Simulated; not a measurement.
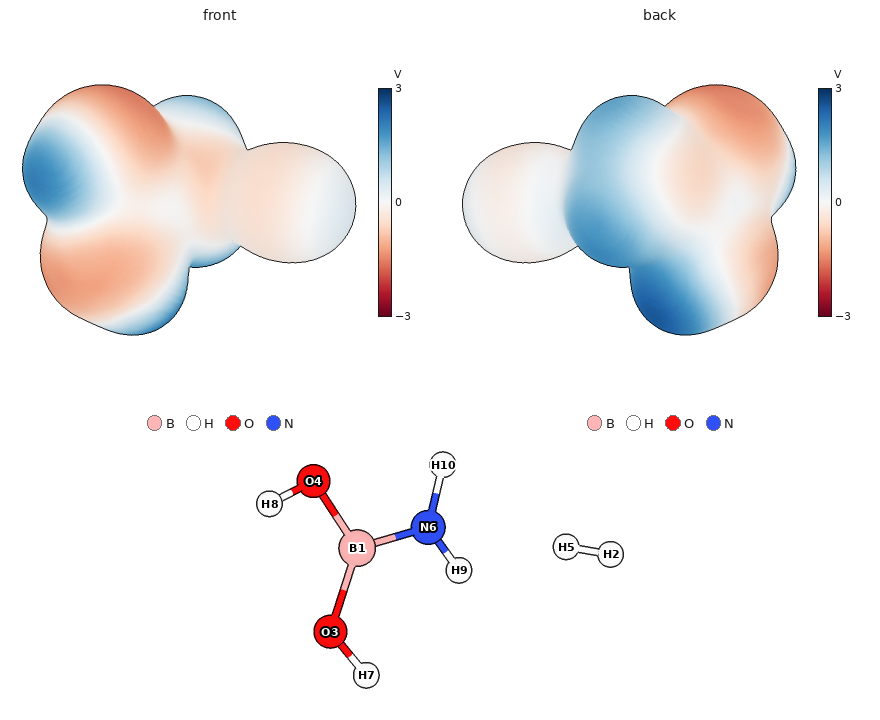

The picture shows: BH4NO2···H2. The molecular electrostatic potential painted on the density surface at 0.002 e/bohr³, seen from the front and from behind; red is negative and blue positive. The bare structure is drawn below in the same view.

Computed with RKS PBE/def2-SVP.

Input file:

```
crystal:
  periodic: [false, false, false]
  atoms:
    - { symbol: B, position_ang: [0.284966, -0.198263, -0.426234] }
    - { symbol: H, position_ang: [0.372101, 1.106968, 1.658956] }
    - { symbol: O, position_ang: [0.5258, 0.971209, -1.118974] }
    - { symbol: O, position_ang: [1.345106, -1.000283, -0.072419] }
    - { symbol: H, position_ang: [-0.212653, 0.715356, 1.605791] }
    - { symbol: "N", position_ang: [-1.073103, -0.675571, -0.046884] }
    - { symbol: H, position_ang: [-0.279343, 1.477145, -1.313626] }
    - { symbol: H, position_ang: [2.182605, -0.59779, -0.356578] }
    - { symbol: H, position_ang: [-1.937469, -0.191952, -0.279437] }
    - { symbol: H, position_ang: [-1.207909, -1.606717, 0.349406] }
basis:
  gaussian: { orbitals: def2-SVP }
hamiltonian:
  xc: pbe
relax:
  f_tol: 0.03
  max_steps: 50
output:
  orbitals: {}
```

Run with:

```sh
dft run input.yaml --threads 2 --pin off --max-ram 3072MiB --backend cpu --events-out ev --progress --plain --runs-dir out
```

The fields are those of the relaxed geometry.

**Describe the electrostatic potential map.**

The most negative region (about −1.5 V) lies over O4, the most positive (about +2.4 V) over H7. O4 is a likely acceptor of a hydrogen bond.

Run time: the PBE/def2-SVP relaxation behind this (10 atoms in its input) took 16 s (wall time) on 2 threads of Intel Xeon Platinum 8375C (Ice Lake), with a peak memory of 0.14 GiB. The host was shared with other jobs. The program was a development build.
